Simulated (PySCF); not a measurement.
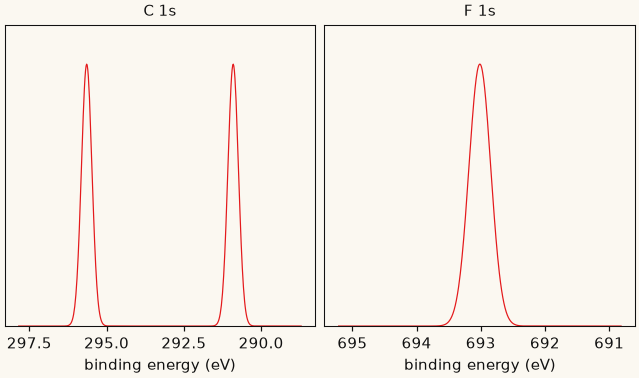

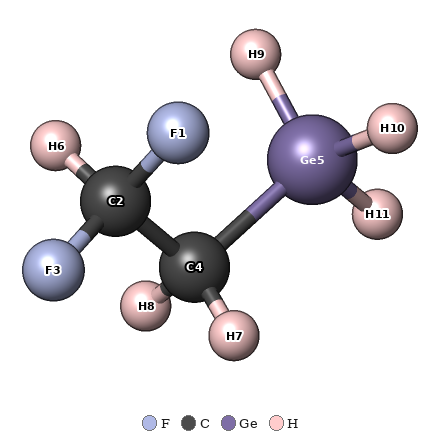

Simulated XPS of C₂H₆F₂Ge, SMILES FC(F)[CH2][GeH3], singlet. Vertical core-electron binding energies by ΔSCF (SCAN, pcX-2 on the ionised atom, pcseg-1 elsewhere, spin-free X2C; PySCF, at a GFN2-xTB geometry (no frequency check)), gas phase, against the vacuum level. One atom of each kind was ionised; within a panel, areas follow the number of like atoms, each panel is scaled alone, Gaussians of 0.4 eV full width. Only the regions named are shown.

Which atoms give which peak?

```tsv
level	atoms	binding energy (eV)
C 1s	C2	295.6
C 1s	C4	290.9
F 1s	F1, F3	693.0
```

How large is the chemical shift across the C 1s region?

4.7 eV, from C4 at 290.9 eV to C2 at 295.6 eV.

Note: one conformer of a flexible molecule; the tight-binding geometry is rougher than a DFT one and adds to the error.

Cost: the PySCF run behind this (11 atoms in its input) took 54 s of wall time on one thread of Arm Neoverse N1, with a peak memory of 0.65 GiB. The host was shared with other jobs.
